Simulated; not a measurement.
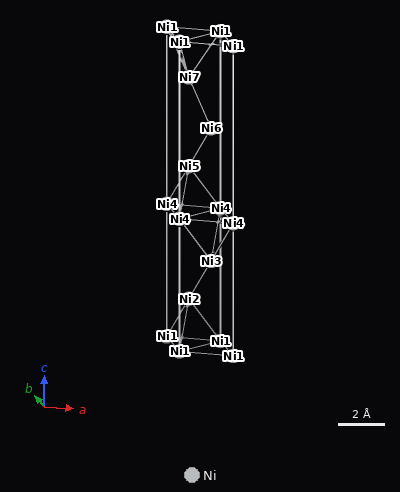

*The structure as given in the input (ball-and-stick view of the cell of the calculation, seen slightly off an axis; atoms are numbered from 1 in the order of the input).*

## Single-point calculation, with input and output: Ni

Ni (7 atoms in the cell), computed with DFT PBEsol, scalar-relativistic, plane waves, PAW, spin-polarised.

The structure was built on a prototype by a generator; it need not be a known phase. It belongs to a series of runs on one base structure; here: stacking ABCABCB, relaxed, on a denser mesh. Figures and captions count atoms from 1; the log counts them from 0 in places.

Input file:
```yaml
crystal:
  lattice:
    - [2.4468849556, 0.0, 0.0]
    - [-1.2234424778, 2.1190645317, 0.0]
    - [0.0, 0.0, 14.0230248489]
  atoms:
    - { symbol: Ni, position: [0.0, 0.0, 0.000153039], spin: 0.73 }
    - { symbol: Ni, position: [0.3333333333, 0.6666666667, 0.1433213748], spin: 0.71 }
    - { symbol: Ni, position: [0.6666666667, 0.3333333333, 0.2857948527], spin: 0.72 }
    - { symbol: Ni, position: [0.0, 0.0, 0.4284908615], spin: 0.72 }
    - { symbol: Ni, position: [0.3333333333, 0.6666666667, 0.5709643395], spin: 0.71 }
    - { symbol: Ni, position: [0.6666666667, 0.3333333333, 0.7141326753], spin: 0.73 }
    - { symbol: Ni, position: [0.3333333333, 0.6666666667, 0.8571428571], spin: 0.71 }
basis:
  ecutwfc: 420
kpoints:
  mp_grid: { grid: [30, 30, 6] }
hamiltonian:
  xc: pbesol
scf:
  occupations: { method: gaussian, width: 0.1 }
  lower_state_search: "off"
output:
  forces: true
  stress: true
  eigenvalues: true
  populations: true
magnetization:
  spin_polarized: true
```

Run as:
```bash
dft run input.yaml --threads 2 --pin off --max-ram 5120MiB --backend cpu --events-out ev --progress --plain --runs-dir out
```

What the program printed:
```
Engine: dft, x86_64-unknown-linux-gnu
Pseudopotentials: kind: paw
Pseudopotential: Ni, paw, valence charge 18, recommended cutoff 420 eV (normal), Ni.paw
Functional definition: PBEsol
  exchange = pbesol_x
  correlation = pbesol_c
Crystal: 7 atoms, lattice volume = 72.711 Å³
Basis set: ecut = 420 eV, 1373 PW (Γ), exchange–correlation on 36×36×192 points (8 copies of the dense FFT grid, shifted against one another)
Bands: 79, of which v1, the nominal top of the filled ones, is band 63 counted from 1 (62 counted from 0)
Symmetry: 12 space group operations
Space group: P-3m1 (ITA 164), of the structure as read, at distance tolerance 4.2e-5 Å
Magnetic group: BNS 164.85 (UNI 1315), of the structure as read, at distance tolerance 4.2e-5 Å
k-points: 514 of 5400
Non-local potential: Ni, projectors of the file, l = 0: 3, l = 1: 2, l = 2: 3, l = 3: 1
PAW form: soft (Blöchl's): semilocal exchange-correlation on the pseudo side does not see the compensation charge
PAW frozen core: Ni, regenerated for the run's functional, and the local potential with it (the file was generated under x = pbe(κ = 0.804, μ = 0.2195149727645171), c = pbe(β = 0.06672455060314922))
PAW one-centre angular grid: Ni, 590 points (default); XC on 64 Gauss nodes
Initial density: superposition of atomic densities (chi_scale 0.1, normalization cell)
Starting moments: Σ|m| = 5.03 μB on 7 of 7 sites
Initial wavefunctions: pseudopotential atomic-orbital guess
Functional: x = pbesol(κ = 0.804, μ = 0.12345679012345678), c = pbesol(β = 0.046)
iter 1 solved again at ethr=6.45e-5 eV; its pass at ethr=3.10e-3 eV (dr2=8.13e-2 eV) is discarded
SCF iter   1: F=—  HF=-40634.660260 eV  |F-HF|=—  |Δ(HF+E_count)|=         —  Δρ=1.71e-2 (↑8.54e-3 ↓1.71e-2)  dr2=8.25e-2  dr2_m=6.45e-2  M=4.364 μB ∫|m|=4.552 μB  β_m=0.30  ethr=6.45e-5  ⟨swp⟩=2.2  Hψ=408269  notcnv=0
preconditioner: auto → Kerker (q_TF=auto, 2.990 Å⁻¹)  [metal: Δε(μ)=0.001 eV  Ē_g=9.704 eV  σ=0.100 eV  W_gap=0.00  n_scr=18 (ndim 8)  ℏωp=36.4 eV  f_vac=0.000  D(μ)=12.59/eV (n_scr^D=204)]
spin=Collinear: Kerker preconditioning applied to the charge; magnetization (m = ρ↑ − ρ↓) channel mixes plain (no charge-response kernel on spin).
SCF iter   2: F=—  HF=-40634.693024 eV  |F-HF|=—  |Δ(HF+E_count)|=   3.28e-2  Δρ=1.22e-2 (↑1.13e-2 ↓1.22e-2)  dr2=1.19e-1  dr2_m=4.04e-2  M=4.313 μB ∫|m|=4.574 μB  β_m=0.30  ethr=6.45e-5  ⟨swp⟩=2.0  Hψ=124845  notcnv=0
SCF iter   3: F=—  HF=-40634.735587 eV  |F-HF|=—  |Δ(HF+E_count)|=   4.26e-2  Δρ=1.49e-2 (↑9.95e-3 ↓1.49e-2)  dr2=5.61e-1  dr2_m=4.14e-2  M=4.301 μB ∫|m|=4.622 μB  β_m=0.30  ethr=6.45e-5  ⟨swp⟩=2.0  Hψ=91374  notcnv=0
SCF iter   4: F=—  HF=-40634.777603 eV  |F-HF|=—  |Δ(HF+E_count)|=   4.20e-2  Δρ=2.28e-2 (↑8.43e-3 ↓2.28e-2)  dr2=1.57e0  dr2_m=7.30e-2  M=4.292 μB ∫|m|=4.658 μB  β_m=0.30  ethr=6.45e-5  ⟨swp⟩=2.1  Hψ=123397  notcnv=0  defer=435
SCF iter   5: F=—  HF=-40634.802474 eV  |F-HF|=—  |Δ(HF+E_count)|=   2.49e-2  Δρ=2.32e-2 (↑9.05e-3 ↓2.32e-2)  dr2=7.91e-1  dr2_m=5.15e-2  M=4.279 μB ∫|m|=4.682 μB  β_m=0.30  ethr=6.45e-5  ⟨swp⟩=2.0  Hψ=134882  notcnv=0  defer=1974
SCF iter   6: F=—  HF=-40634.786208 eV  |F-HF|=—  |Δ(HF+E_count)|=   1.63e-2  Δρ=4.54e-3 (↑4.54e-3 ↓3.05e-3)  dr2=6.72e-3  dr2_m=8.38e-3  M=4.288 μB ∫|m|=4.721 μB  β_m=0.30  ethr=6.45e-5  ⟨swp⟩=2.0  Hψ=101506  notcnv=0  defer=3365
SCF iter   7: F=—  HF=-40634.788196 eV  |F-HF|=—  |Δ(HF+E_count)|=   1.99e-3  Δρ=3.99e-3 (↑3.59e-3 ↓3.99e-3)  dr2=1.25e-2  dr2_m=7.11e-3  M=4.295 μB ∫|m|=4.751 μB  β_m=0.30  ethr=5.33e-6  ⟨swp⟩=1.4  Hψ=85260  notcnv=0  defer=3518
SCF iter   8: F=—  HF=-40634.789091 eV  |F-HF|=—  |Δ(HF+E_count)|=   8.95e-4  Δρ=3.57e-3 (↑2.37e-3 ↓3.57e-3)  dr2=2.13e-3  dr2_m=5.57e-3  M=4.303 μB ∫|m|=4.779 μB  β_m=0.30  ethr=5.33e-6  ⟨swp⟩=1.5  Hψ=83082  notcnv=0  defer=3518
SCF iter   9: F=—  HF=-40634.791000 eV  |F-HF|=—  |Δ(HF+E_count)|=   1.91e-3  Δρ=3.25e-3 (↑1.70e-3 ↓3.25e-3)  dr2=1.30e-3  dr2_m=3.99e-3  M=4.312 μB ∫|m|=4.803 μB  β_m=0.30  ethr=1.69e-6  ⟨swp⟩=2.0  Hψ=105278  notcnv=0  defer=3518
SCF iter  10: F=—  HF=-40634.791736 eV  |F-HF|=—  |Δ(HF+E_count)|=   7.37e-4  Δρ=2.07e-3 (↑2.07e-3 ↓2.03e-3)  dr2=1.43e-4  dr2_m=2.77e-3  M=4.314 μB ∫|m|=4.818 μB  β_m=0.30  ethr=1.03e-6  ⟨swp⟩=1.5  Hψ=82801  notcnv=0  defer=3518
SCF iter  11: F=—  HF=-40634.792238 eV  |F-HF|=—  |Δ(HF+E_count)|=   5.01e-4  Δρ=1.72e-3 (↑1.72e-3 ↓1.71e-3)  dr2=2.00e-5  dr2_m=1.96e-3  M=4.318 μB ∫|m|=4.832 μB  β_m=0.30  ethr=1.14e-7  ⟨swp⟩=2.0  Hψ=98464  notcnv=0  defer=3576
SCF iter  12: F=—  HF=-40634.792558 eV  |F-HF|=—  |Δ(HF+E_count)|=   3.20e-4  Δρ=1.45e-3 (↑1.41e-3 ↓1.45e-3)  dr2=3.06e-6  dr2_m=1.37e-3  M=4.321 μB ∫|m|=4.843 μB  β_m=1.00  ethr=1.59e-8  ⟨swp⟩=2.0  Hψ=110012  notcnv=0  defer=3556
SCF iter  13: F=—  HF=-40634.792598 eV  |F-HF|=—  |Δ(HF+E_count)|=   4.05e-5  Δρ=3.91e-4 (↑3.74e-4 ↓3.91e-4)  dr2=4.58e-6  dr2_m=9.63e-5  M=4.322 μB ∫|m|=4.862 μB  β_m=1.00  ethr=2.43e-9  ⟨swp⟩=3.0  Hψ=186303  notcnv=0  defer=3581
SCF iter  14: F=—  HF=-40634.792729 eV  |F-HF|=—  |Δ(HF+E_count)|=   1.31e-4  Δρ=2.01e-4 (↑1.76e-4 ↓2.01e-4)  dr2=3.92e-6  dr2_m=2.26e-5  M=4.326 μB ∫|m|=4.871 μB  β_m=0.30  ethr=2.43e-9  ⟨swp⟩=2.4  Hψ=132802  notcnv=0  defer=3557
Mixer restart at iter 14: flushing history
spin-set hold released at iteration 14 (site moments contracting): the magnetisation degrees of freedom join the quasi-Newton model from the next iteration; the mixer history was flushed
SCF iter  15: F=—  HF=-40634.792922 eV  |F-HF|=—  |Δ(HF+E_count)|=   1.93e-4  Δρ=3.21e-4 (↑2.21e-4 ↓3.21e-4)  dr2=3.07e-5  dr2_m=4.47e-5  M=4.329 μB ∫|m|=4.876 μB  β_m=0.65  ethr=2.43e-9  ⟨swp⟩=2.0  Hψ=138564  notcnv=0  defer=3551
SCF iter  16: F=—  HF=-40634.793166 eV  |F-HF|=—  |Δ(HF+E_count)|=   2.43e-4  Δρ=1.13e-3 (↑4.79e-4 ↓1.13e-3)  dr2=2.36e-3  dr2_m=1.36e-4  M=4.335 μB ∫|m|=4.886 μB  β_m=0.19  ethr=2.43e-9  ⟨swp⟩=3.0  Hψ=165396  notcnv=0  defer=3552  recentre
SCF iter  17: F=—  HF=-40634.793054 eV  |F-HF|=—  |Δ(HF+E_count)|=   1.12e-4  Δρ=3.22e-4 (↑2.13e-4 ↓3.22e-4)  dr2=1.57e-4  dr2_m=3.70e-5  M=4.333 μB ∫|m|=4.882 μB  β_m=0.46  ethr=2.43e-9  ⟨swp⟩=2.8  Hψ=150754  notcnv=0  defer=3518
SCF iter  18: F=—  HF=-40634.793188 eV  |F-HF|=—  |Δ(HF+E_count)|=   1.34e-4  Δρ=1.14e-3 (↑3.07e-4 ↓1.14e-3)  dr2=2.32e-3  dr2_m=1.50e-4  M=4.343 μB ∫|m|=4.898 μB  β_m=0.28  ethr=2.43e-9  ⟨swp⟩=3.1  Hψ=166369  notcnv=0  defer=3504  recentre
SCF iter  19: F=—  HF=-40634.793162 eV  |F-HF|=—  |Δ(HF+E_count)|=   2.61e-5  Δρ=2.81e-4 (↑8.70e-5 ↓2.81e-4)  dr2=1.13e-4  dr2_m=8.55e-6  M=4.341 μB ∫|m|=4.896 μB  β_m=0.22  ethr=2.43e-9  ⟨swp⟩=2.6  Hψ=145640  notcnv=0  defer=3498
SCF iter  20: F=—  HF=-40634.793162 eV  |F-HF|=—  |Δ(HF+E_count)|=   5.98e-9  Δρ=2.35e-5 (↑2.35e-5 ↓1.74e-5)  dr2=4.20e-7  dr2_m=1.41e-7  M=4.342 μB ∫|m|=4.899 μB  β_m=0.33  ethr=2.43e-9  ⟨swp⟩=2.0  Hψ=136086  notcnv=0  defer=3485
SCF iter  21: F=—  HF=-40634.793162 eV  |F-HF|=—  |Δ(HF+E_count)|=   1.48e-7  Δρ=1.41e-5 (↑1.17e-5 ↓1.41e-5)  dr2=2.60e-7  dr2_m=5.66e-8  M=4.342 μB ∫|m|=4.899 μB  β_m=0.61  ethr=3.33e-10  ⟨swp⟩=1.5  Hψ=93094  notcnv=0  defer=3485
SCF iter  22: F=—  HF=-40634.793162 eV  |F-HF|=—  |Δ(HF+E_count)|=   8.29e-8  Δρ=1.40e-5 (↑8.35e-6 ↓1.40e-5)  dr2=3.73e-7  dr2_m=1.83e-8  M=4.342 μB ∫|m|=4.899 μB  β_m=0.55  ethr=2.06e-10  ⟨swp⟩=2.1  Hψ=91180  notcnv=0  defer=3485
SCF iter  23: F=—  HF=-40634.793162 eV  |F-HF|=—  |Δ(HF+E_count)|=   1.95e-8  Δρ=5.94e-6 (↑9.91e-7 ↓5.94e-6)  dr2=1.02e-7  dr2_m=5.41e-9  M=4.342 μB ∫|m|=4.899 μB  β_m=0.66  ethr=2.06e-10  ⟨swp⟩=2.6  Hψ=105910  notcnv=0  defer=3485
iter 24 met the thresholds in force, and the SCF goes on: an eigenvalue changes by 1.73 meV, over its tolerance of 0.50 meV (output.eigenvalues, Limitations)
SCF iter  24: F=-40634.793162 eV  HF=-40634.793162 eV  |F-HF|=8.60e-8  |Δ(HF+E_count)|=   2.12e-9  Δρ=6.51e-6 (↑1.65e-6 ↓6.51e-6)  dr2=8.91e-8  dr2_m=4.36e-9  M=4.342 μB ∫|m|=4.899 μB  β_m=0.83  ethr=7.94e-11  ⟨swp⟩=6.9  Hψ=303971  notcnv=0
SCF iter  25: F=-40634.793156 eV  HF=-40634.793162 eV  |F-HF|=5.92e-6  |Δ(HF+E_count)|=   1.00e-7  Δρ=5.52e-5 (↑1.46e-5 ↓5.52e-5)  dr2=6.04e-6  dr2_m=2.85e-7  M=4.342 μB ∫|m|=4.899 μB  β_m=0.46  ethr=7.07e-11  ⟨swp⟩=2.1  Hψ=113114  notcnv=0  recentre
SCF iter  26: F=-40634.793162 eV  HF=-40634.793162 eV  |F-HF|=1.55e-8  |Δ(HF+E_count)|=   1.02e-7  Δρ=2.27e-6 (↑5.24e-7 ↓2.27e-6)  dr2=1.59e-8  dr2_m=6.10e-10  M=4.342 μB ∫|m|=4.899 μB  ethr=7.07e-11  ⟨swp⟩=2.2  Hψ=260840  notcnv=0
SCF 1 converged in 26 iterations: F = -40634.793162 eV  dr2 = 1.59e-8
  greatest PAW one-centre occupation: 1.001 electrons in one spin orbital (limit 2), on the Ni atom at site 5 (counted from 0), in its partial waves of l = 1
```

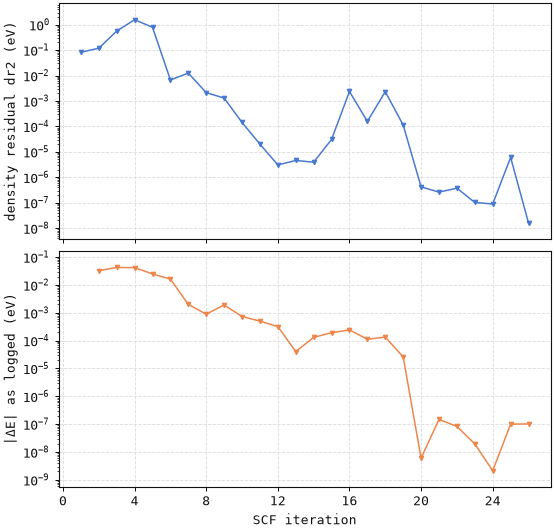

*Convergence of the self-consistent field: density residual dr2 and size of the energy change against the SCF iteration.*

The residual falls unevenly and jumps up by a factor of two or more 6 times on the way down.

```
SCF converged after 26 iterations
an eigenvalue changed by more than its tolerance at an iteration that met the thresholds in force, so the SCF went on 1 time: the last check found none over its tolerance
Magnetization: 4.3424 μB (65.1712 up, 60.8288 down)
Absolute magnetization: 4.9044 μB (∫|ρ↑−ρ↓|, with the PAW one-centre terms)
Spin contamination: 0.0400 ħ² per cell (⟨S²⟩ above its minimum at these occupations)
Per-site moments (μB) at R_I (Å): [(0.6618947318027153, 1.009340044187963), (0.6514411775297532, 1.009340044187963), (0.6547685752372273, 1.009340044187963), (0.6547685752372271, 1.009340044187963), (0.6514411775297535, 1.009340044187963), (0.6618947318027146, 1.009340044187963), (0.6477303292320244, 1.009340044187963)]
Free energy (F): -40634.793162 eV
Harris-Foulkes:  -40634.793162 eV  (|F-HF|=1.55e-8)
Internal energy: -40634.732413 eV  (E = F + TS)
E sigma→0 (E₀):  -40634.762787 eV
Entropy (-TS):   -0.060749 eV (-8.678 meV/atom)
Fermi energy:    19.088283 eV
--- Per-component energies (eV) ---
  E_band       = -1879.059751
  E_kinetic    = 1982.581958
  E_local      = -23512.271770  (includes V_loc(G=0)·N_el)
  E_nonlocal   = 4450.905141
  E_hartree    = 9811.205924
  E_xc         = -594.279264
  E_vxc        = -769.199863  (∫ρ·V_xc dr)
  E_paw        = -11159.010265  (= ΣΔE_a)
  E_vpaw       = -3653.492085  (= ΣTr[D̂ρ^β])
  E_aug_tail   = 0.003384  (compensation charges beyond the density's cutoff)
  E_ewald      = -21615.248543
  E_core_change = 1.381022  (= ΣΔE_core)
  E_smearing   = -0.060749  (= −TS)
  E_closure    = -0.000000  (closes the sum)
  Σ components = -40634.793162   (vs F -40634.793162, Δ=0.00e0)
--- Forces (eV/Å), atoms counted from 1 ---
  atom   1  Ni     0.00000000     0.00000000    -0.00129377
  atom   2  Ni     0.00000000    -0.00000000    -0.00140294
  atom   3  Ni     0.00000000    -0.00000000    -0.00056427
  atom   4  Ni     0.00000000     0.00000000     0.00056427
  atom   5  Ni     0.00000000     0.00000000     0.00140294
  atom   6  Ni     0.00000000    -0.00000000     0.00129377
  atom   7  Ni     0.00000000    -0.00000000     0.00000000
  max |Σ_I F_I| component: 4.63e-18 eV/Å
--- Stress (GPa, compression-positive) ---
        0.041485       0.000000      -0.000000
        0.000000       0.041485       0.000000
       -0.000000      -0.000000      -0.046944
  P = ⅓ Tr σ = 0.0120 GPa (0.120 kbar)
--- Band table (eV; the first three rows and the last of 1028) ---
  k-point 0 ↑: bands = ["-84.3550", "-84.3467", "-84.3461", "-84.3328", "-84.3205", "-84.3140", "-84.3068", "-44.9814", "-44.9673", "-44.8913", "-44.8811", "-44.7756", "-44.7742", "-44.7691", "-44.7691", "-44.7687", "-44.7687", "-44.7603", "-44.7603", "-44.7528", "-44.7528", "-44.7391", "-44.7391", "-44.7365", "-44.7365", "-44.7302", "-44.7302", "-44.7244", "9.5785", "10.3842", "10.3870", "12.4342", "12.4409", "13.7987", "13.8058", "16.1897", "16.2006", "16.3087", "16.3153", "16.5007", "16.5182", "16.5182", "16.5432", "16.5432", "16.5575", "16.5575", "16.6447", "16.6447", "16.6872", "16.6872", "16.7178", "16.7178", "16.7719", "16.7719", "17.6173", "17.6173", "17.7061", "17.7061", "17.7624", "17.7624", "17.7966", "17.8125", "17.9650", "17.9650", "18.0940", "18.0940", "18.3870", "18.3870", "18.4256", "18.4256", "26.1267", "26.1676", "32.0049", "32.0354", "39.2444", "39.2464", "41.6242", "41.7457", "42.3450"]
  k-point 1 ↑: bands = ["-84.3549", "-84.3482", "-84.3444", "-84.3333", "-84.3200", "-84.3144", "-84.3067", "-44.9840", "-44.9622", "-44.9052", "-44.8667", "-44.7907", "-44.7699", "-44.7699", "-44.7676", "-44.7676", "-44.7610", "-44.7610", "-44.7609", "-44.7522", "-44.7522", "-44.7399", "-44.7399", "-44.7358", "-44.7358", "-44.7304", "-44.7304", "-44.7258", "9.6015", "10.1438", "10.6654", "12.0631", "12.7928", "13.7100", "13.8586", "16.1511", "16.2594", "16.2930", "16.3639", "16.4945", "16.5228", "16.5228", "16.5313", "16.5313", "16.5748", "16.5748", "16.6242", "16.6242", "16.6941", "16.6941", "16.7197", "16.7197", "16.7742", "16.7742", "17.4082", "17.6117", "17.6117", "17.7155", "17.7155", "17.7623", "17.7623", "17.9442", "17.9442", "18.1218", "18.1218", "18.1659", "18.3562", "18.3562", "18.4452", "18.4452", "25.5227", "26.9240", "30.8949", "33.1794", "38.0296", "40.4139", "41.5936", "41.8021", "42.2933"]
  k-point 2 ↑: bands = ["-84.3546", "-84.3496", "-84.3427", "-84.3345", "-84.3187", "-84.3153", "-84.3066", "-44.9873", "-44.9513", "-44.9220", "-44.8485", "-44.8073", "-44.7704", "-44.7704", "-44.7661", "-44.7661", "-44.7625", "-44.7625", "-44.7512", "-44.7512", "-44.7495", "-44.7411", "-44.7411", "-44.7348", "-44.7348", "-44.7306", "-44.7306", "-44.7295", "9.6703", "9.9427", "10.9794", "11.6869", "13.1094", "13.5700", "13.8884", "16.1447", "16.2137", "16.4048", "16.4646", "16.4761", "16.5200", "16.5200", "16.5375", "16.5375", "16.5869", "16.5869", "16.6062", "16.6062", "16.6753", "16.6753", "16.7428", "16.7428", "16.7737", "16.7737", "17.0303", "17.6024", "17.6024", "17.7331", "17.7331", "17.7630", "17.7630", "17.9112", "17.9112", "18.1774", "18.1774", "18.3040", "18.3040", "18.4264", "18.4646", "18.4646", "25.1082", "27.8106", "29.8118", "34.3667", "36.8014", "41.4315", "41.5724", "41.9201", "42.1823"]
  k-point 513 ↓: bands = ["-83.4875", "-83.4875", "-83.4802", "-83.4802", "-83.4799", "-83.4799", "-83.4736", "-44.1452", "-44.1401", "-44.1401", "-44.1331", "-44.1331", "-44.1228", "-44.1223", "-44.1035", "-44.1035", "-44.0992", "-44.0992", "-44.0885", "-44.0715", "-44.0715", "-44.0156", "-44.0089", "-44.0089", "-43.9968", "-43.9963", "-43.9963", "-43.9816", "15.6311", "15.6311", "15.6886", "15.7073", "15.7284", "15.7284", "15.7485", "15.7542", "15.7542", "15.7817", "15.7817", "15.8623", "15.8936", "15.8936", "16.6564", "16.7118", "16.7118", "16.8382", "16.8448", "16.8448", "16.8523", "17.9067", "17.9067", "18.1777", "18.1864", "18.1864", "18.4373", "18.4373", "19.0179", "19.0234", "19.0988", "19.0988", "19.1450", "19.1450", "19.1726", "24.1307", "24.1307", "24.2886", "24.2936", "24.2936", "24.5922", "24.8001", "25.4718", "25.4718", "26.4479", "26.4479", "26.5033", "27.9911", "27.9911", "29.3306", "30.0388"]
--- Löwdin populations: 7 sites ---
  site symbol       q [e]    m [muB]
     0     Ni     17.7763     0.6549
     1     Ni     17.7781     0.6445
     2     Ni     17.7761     0.6479
     3     Ni     17.7761     0.6479
     4     Ni     17.7781     0.6445
     5     Ni     17.7763     0.6549
     6     Ni     17.7798     0.6411
  spilling = 0.012375 (of n_electrons = 126.000000)
```

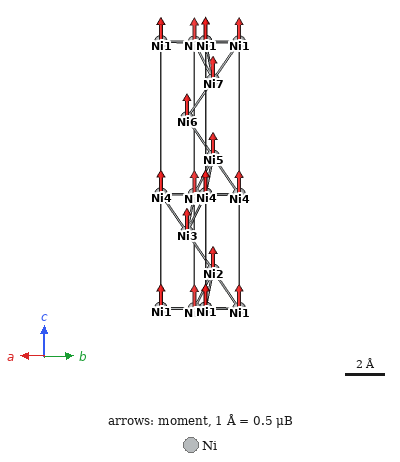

*Magnetic moments of the sites as red arrows (ball-and-stick view of the cell of the calculation, seen at an oblique angle; atoms are numbered from 1 in the order of the input); small moments hardly show. The run is collinear, so the axis drawn is arbitrary.*

Site moments: Ni1, Ni6 (0.66 μB); Ni2, Ni3, Ni4, Ni5, Ni7 (0.65 μB). They are counted near the atoms and needn't add up to the moment of the cell.

Key numbers:

| quantity | value |
| --- | --- |
| outcome | converged |
| space group (tolerance 0.01 Å) | P-3m1 (164) |
| electrons treated | 126 |
| free energy | −40634.7932 eV |
| Fermi energy | 19.088 eV |
| gap on the k-point mesh | none (metallic) |
| net moment of the cell | 4.34 μB |
| integrated absolute moment | 4.90 μB |
| pressure | 0.01 GPa |
| largest force (length of the vector) | 0.001 eV/Å |
| hardware | 2 threads of AMD EPYC (Zen 3), 189 GiB of memory available, shared host |
| wall time | 12 min (CPU time 23 min) |
| peak memory | 3.3 GiB |
